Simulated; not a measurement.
# Single-point calculation of Yb

System: Yb (Fm-3m, 3 atoms in the cell).
Method: DFT, PBEsol, all-electron LAPW, scalar-relativistic, no spin polarisation.

It belongs to a series of runs on one base structure; here: bulk in the slab's orientation, LAPW. Figures and captions count atoms from 1; the log counts them from 0 in places.

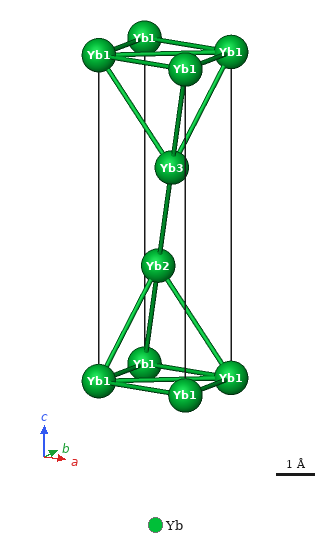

*The input geometry (ball-and-stick view of the cell of the calculation, seen slightly off an axis; atoms are numbered from 1 in the order of the input). An atom can appear more than once, as a periodic image.*

The input:
```yaml
crystal:
  lattice:
    - [0.0, 2.5346897553, -2.5346897553]
    - [-2.5346897553, 0.0, 2.5346897553]
    - [5.0693795106, 5.0693795106, 5.0693795106]
  atoms:
    - { symbol: Yb, position: [0.0, 0.0, 0.0] }
    - { symbol: Yb, position: [0.333333333, 0.666666667, 0.333333333] }
    - { symbol: Yb, position: [0.666666667, 0.333333333, 0.666666667] }
kpoints:
  mp_grid: { grid: [12, 12, 4] }
scf:
  occupations: { method: fermi_dirac, width: 0.08 }
hamiltonian:
  xc: pbesol
  pseudopotentials: { kind: all_electron, lapw: { basis_error: 0.001 } }
output:
  forces: true
  stress: true
  eigenvalues: true
```

Run as:
```bash
dft run input.yaml --threads 2 --pin off --max-ram 6144MiB --backend cpu --events-out ev --progress --plain --runs-dir out
```

What the program printed:
```
LAPW: plane waves up to 7.279 Å⁻¹, error target 1.0e-3 eV per atom; small_component_spin mean_spin; Yb in spheres of 1.792 Å, 34 of its electrons in bands, Dirac shells [] (how accurate: hamiltonian.pseudopotentials.lapw.basis_error, Limitations)
Engine: dft, x86_64-unknown-linux-gnu
Pseudopotentials: kind: all_electron
Pseudopotential: Yb, LAPW, valence charge 34, lapw/all_electron/scalar/gaussian/Yb, Koelling and Harmon's equation, gaussian nucleus
Functional definition: PBEsol
  exchange = pbesol_x
  correlation = pbesol_c
Crystal: 3 atoms, lattice volume = 97.707 Å³
Basis set: ecut = 201.88372693944265 eV, 591 PW (Γ), exchange–correlation at level 2
Bands: 62, of which v1, the nominal top of the filled ones, is band 51 counted from 1 (50 counted from 0)
Symmetry: 36 space group operations
Space group: Fm-3m (ITA 225), of the structure as read, at distance tolerance 4.6e-5 Å
k-points: 69 of 576
Non-local potential: Yb, projectors of the file, none
Initial density: superposition of atomic densities (chi_scale 0.1, normalization cell)
Initial wavefunctions: plane waves of lowest kinetic energy (no species holds an atomic orbital)
Functional: x = pbesol(κ = 0.804, μ = 0.12345679012345678), c = pbesol(β = 0.046)
iter 1 solved again at ethr=2.06e-3 eV; its pass at ethr=1.00e-1 eV (dr2=2.10e0 eV) is discarded
SCF iter   1: F=—  HF=-1147283.320590 eV  |F-HF|=—  |Δ(HF+E_count)|=         —  Δρ=4.93e-2  dr2=2.10e0  ethr=2.06e-3  ⟨swp⟩=2.0  Hψ=26359  notcnv=0
preconditioner: auto → Kerker (q_TF=auto, 2.748 Å⁻¹)  [metal: Δε(μ)=0.002 eV  Ē_g=8.748 eV  σ=0.080 eV  W_gap=0.01  n_scr=36 (ndim 8)  ℏωp=30.5 eV  f_vac=0.000  D(μ)=57.00/eV (n_scr^D=1810)]
SCF iter   2: F=—  HF=-1147456.990983 eV  |F-HF|=—  |Δ(HF+E_count)|=    1.74e2  Δρ=2.94e-2  dr2=6.10e-1  ethr=2.06e-3  ⟨swp⟩=3.0  Hψ=13709  notcnv=0
SCF iter   3: F=—  HF=-1147337.427675 eV  |F-HF|=—  |Δ(HF+E_count)|=    1.20e2  Δρ=1.95e-2  dr2=2.47e-1  ethr=5.98e-4  ⟨swp⟩=3.0  Hψ=13275  notcnv=0
SCF iter   4: F=—  HF=-1147276.973914 eV  |F-HF|=—  |Δ(HF+E_count)|=    6.05e1  Δρ=9.33e-3  dr2=5.02e-2  ethr=2.42e-4  ⟨swp⟩=3.0  Hψ=15945  notcnv=0
SCF iter   5: F=—  HF=-1147276.417415 eV  |F-HF|=—  |Δ(HF+E_count)|=   5.56e-1  Δρ=8.05e-3  dr2=3.91e-2  ethr=4.92e-5  ⟨swp⟩=2.0  Hψ=13364  notcnv=0
SCF iter   6: F=—  HF=-1147276.293840 eV  |F-HF|=—  |Δ(HF+E_count)|=   1.24e-1  Δρ=2.43e-2  dr2=5.30e-1  ethr=3.83e-5  ⟨swp⟩=3.0  Hψ=15947  notcnv=0  recentre
SCF iter   7: F=—  HF=-1147274.901536 eV  |F-HF|=—  |Δ(HF+E_count)|=    1.39e0  Δρ=1.50e-2  dr2=2.17e-1  ethr=3.83e-5  ⟨swp⟩=2.0  Hψ=12451  notcnv=0
iter 8 solved again at ethr=1.68e-6 eV; its pass at ethr=3.83e-5 eV (dr2=1.71e-3 eV) is discarded
SCF iter   8: F=—  HF=-1147274.041572 eV  |F-HF|=—  |Δ(HF+E_count)|=   8.60e-1  Δρ=1.07e-3  dr2=1.71e-3  ethr=1.68e-6  ⟨swp⟩=2.0  Hψ=21238  notcnv=0
SCF iter   9: F=—  HF=-1147274.037770 eV  |F-HF|=—  |Δ(HF+E_count)|=   3.80e-3  Δρ=5.96e-4  dr2=4.51e-4  ethr=1.68e-6  ⟨swp⟩=2.0  Hψ=13379  notcnv=0
SCF iter  10: F=—  HF=-1147274.038727 eV  |F-HF|=—  |Δ(HF+E_count)|=   9.57e-4  Δρ=6.64e-4  dr2=3.81e-4  ethr=4.42e-7  ⟨swp⟩=2.0  Hψ=13374  notcnv=0
SCF iter  11: F=—  HF=-1147274.035798 eV  |F-HF|=—  |Δ(HF+E_count)|=   2.93e-3  Δρ=1.81e-4  dr2=3.41e-5  ethr=3.73e-7  ⟨swp⟩=2.4  Hψ=13416  notcnv=0
SCF iter  12: F=—  HF=-1147274.035714 eV  |F-HF|=—  |Δ(HF+E_count)|=   8.38e-5  Δρ=1.38e-4  dr2=1.64e-5  ethr=3.34e-8  ⟨swp⟩=2.0  Hψ=13379  notcnv=0
SCF iter  13: F=—  HF=-1147274.035594 eV  |F-HF|=—  |Δ(HF+E_count)|=   1.20e-4  Δρ=8.30e-6  dr2=7.62e-8  ethr=1.61e-8  ⟨swp⟩=2.0  Hψ=13379  notcnv=0
SCF iter  14: F=—  HF=-1147274.035594 eV  |F-HF|=—  |Δ(HF+E_count)|=   3.52e-8  Δρ=4.89e-6  dr2=2.30e-8  ethr=7.47e-11  ⟨swp⟩=2.4  Hψ=13416  notcnv=0
SCF iter  15: F=—  HF=-1147274.035594 eV  |F-HF|=—  |Δ(HF+E_count)|=   5.59e-9  Δρ=2.68e-6  dr2=7.52e-9  ethr=2.25e-11  ⟨swp⟩=2.0  Hψ=13380  notcnv=0
SCF iter  16: F=-1147274.035594 eV  HF=-1147274.035594 eV  |F-HF|=2.56e-9  |Δ(HF+E_count)|=   9.78e-9  Δρ=6.70e-7  dr2=6.83e-10  ethr=7.37e-12  ⟨swp⟩=2.0  Hψ=13380  notcnv=0
SCF 1 converged in 16 iterations: F = -1147274.035594 eV  dr2 = 6.83e-10
```

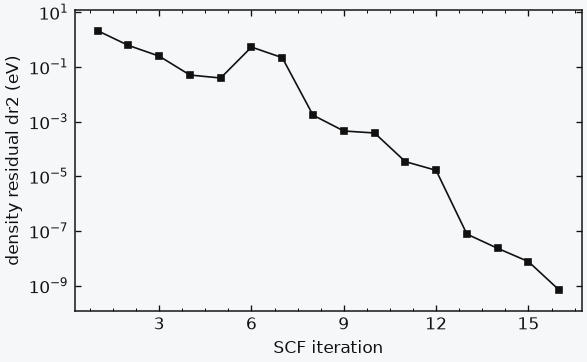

*Convergence of the self-consistent field: density residual dr2 against the SCF iteration.*

The residual comes down, with one marked jump up, by a factor of about 15, at step 6.

```
SCF converged after 16 iterations
Free energy (F): -1147274.035594 eV
Harris-Foulkes:  -1147274.035594 eV  (|F-HF|=2.56e-9)
Internal energy: -1147273.892253 eV  (E = F + TS)
E sigma→0 (E₀):  -1147273.963923 eV
Entropy (-TS):   -0.143341 eV (-47.780 meV/atom)
Fermi energy:    13.119594 eV
--- Per-component energies (eV) ---
  E_band       = -4688.789494
  E_kinetic    = 1268526.323035
  E_xc         = -23649.126667
  E_electrostatic = -2392151.088621  (all electrons and nuclei)
  E_smearing   = -0.143341  (= −TS)
  E_closure    = 0.000000  (closes the sum)
  E_atoms      = -1147267.875162  (free atoms, spherical and without spin; not in F)
  Σ components = -1147274.035594   (vs F -1147274.035594, Δ=0.00e0)
  Basis errors (estimates in eV, not in F): energy 4.1e-5 per atom: plane waves 2.0e-5 (1.0e-5 summed), levels above the bands 2.0e-29, relativity 3.1e-8, radial functions 2.1e-5, core shells 9.9e-9; eigenvalues (radial functions only) 4.2e-7; not estimated: angular momenta, meshes, grids; target (lapw.basis_error) 1.0e-3; muffin-tin radii Yb 1.792 Å
--- Forces (eV/Å), atoms counted from 1 ---
  atom   1  Yb    -0.00000000     0.00000000    -0.00000000
  atom   2  Yb    -0.00000000     0.00000000    -0.00000000
  atom   3  Yb    -0.00000000     0.00000000    -0.00000000
  max |Σ_I F_I| component: 2.44e-28 eV/Å
--- Stress (GPa, compression-positive) ---
        0.014497       0.004999       0.004999
        0.004999       0.014497       0.004999
        0.004999       0.004999       0.014497
  P = ⅓ Tr σ = 0.0145 GPa (0.145 kbar)
--- Band table (eV; the first three rows and the last of 69) ---
  k-point 0: bands = ["-162.0683", "-162.0683", "-162.0683", "-162.0683", "-162.0683", "-162.0683", "-162.0682", "-162.0682", "-162.0682", "-162.0531", "-162.0531", "-162.0531", "-162.0531", "-162.0531", "-162.0531", "-38.4729", "-38.4531", "-38.4531", "-10.9647", "-10.9647", "-10.6509", "-10.6509", "-10.6509", "-10.6509", "-10.6035", "-10.6031", "-10.6031", "7.7120", "10.0631", "10.0631", "12.5025", "12.5404", "12.5404", "12.5822", "12.5822", "12.6154", "12.6154", "12.6155", "12.6297", "12.6297", "12.6297", "12.6297", "12.6878", "12.6878", "12.6878", "12.6878", "12.7366", "12.7366", "12.7367", "12.7399", "12.7399", "14.1745", "14.1745", "16.0418", "16.0420", "16.0420", "16.0924", "16.0924", "16.0924", "16.0924", "18.4014", "18.4014"]
  k-point 1: bands = ["-162.0683", "-162.0683", "-162.0683", "-162.0683", "-162.0683", "-162.0683", "-162.0682", "-162.0682", "-162.0682", "-162.0531", "-162.0531", "-162.0531", "-162.0531", "-162.0531", "-162.0531", "-38.4712", "-38.4597", "-38.4483", "-11.0486", "-10.8475", "-10.6625", "-10.6625", "-10.6370", "-10.6351", "-10.6351", "-10.6074", "-10.6074", "7.8913", "9.1763", "10.8247", "12.5041", "12.5229", "12.5412", "12.5900", "12.5969", "12.6119", "12.6145", "12.6145", "12.6199", "12.6199", "12.6434", "12.6434", "12.6770", "12.6770", "12.7057", "12.7057", "12.7255", "12.7255", "12.7370", "12.7388", "12.7407", "13.8421", "14.6790", "15.8115", "15.8831", "15.8831", "16.1346", "16.1346", "16.3100", "16.3100", "18.2887", "18.2887"]
  k-point 2: bands = ["-162.0683", "-162.0683", "-162.0683", "-162.0683", "-162.0683", "-162.0683", "-162.0682", "-162.0682", "-162.0682", "-162.0531", "-162.0531", "-162.0531", "-162.0531", "-162.0531", "-162.0531", "-38.4663", "-38.4663", "-38.4465", "-11.0789", "-10.7272", "-10.7272", "-10.6667", "-10.6667", "-10.6191", "-10.6191", "-10.6191", "-10.6191", "8.4047", "8.4047", "11.1386", "12.5101", "12.5101", "12.5345", "12.6024", "12.6024", "12.6090", "12.6090", "12.6106", "12.6323", "12.6323", "12.6323", "12.6323", "12.6992", "12.6992", "12.6992", "12.6992", "12.7132", "12.7132", "12.7378", "12.7378", "12.7410", "13.7271", "15.2753", "15.2753", "15.8029", "15.8029", "16.3139", "16.3139", "16.3139", "16.3139", "18.1341", "18.1341"]
  k-point 68: bands = ["-162.0683", "-162.0683", "-162.0683", "-162.0683", "-162.0683", "-162.0683", "-162.0682", "-162.0682", "-162.0682", "-162.0531", "-162.0531", "-162.0531", "-162.0531", "-162.0531", "-162.0531", "-38.4400", "-38.4400", "-38.4400", "-10.9717", "-10.9717", "-10.9717", "-10.8530", "-10.8530", "-10.8530", "-10.7352", "-10.7352", "-10.7352", "12.4798", "12.4798", "12.4798", "12.5309", "12.5309", "12.5309", "12.6198", "12.6198", "12.6198", "12.6199", "12.6199", "12.6199", "12.6401", "12.6401", "12.6401", "12.6577", "12.6577", "12.6577", "12.7033", "12.7033", "12.7033", "13.0893", "13.0893", "13.0893", "13.1601", "13.1601", "13.1601", "14.3512", "14.3512", "14.3512", "16.8417", "16.8417", "16.8417", "19.1727", "19.1727"]
```

Results in brief:

| quantity | value |
| --- | --- |
| outcome | converged |
| space group (tolerance 0.01 Å) | Fm-3m (225) |
| electrons in bands (core shells apart) | 102 |
| free energy | −1147274.0356 eV |
| Fermi energy | 13.120 eV |
| pressure | 0.01 GPa |
| largest force (length of the vector) | under 0.001 eV/Å |
| hardware | 2 threads of Intel Xeon @ 2.50GHz (Skylake/Cascade Lake), 32 GiB of memory available, shared host |
| wall time | 86 s (CPU time 2.8 min) |
| peak memory | 0.73 GiB |
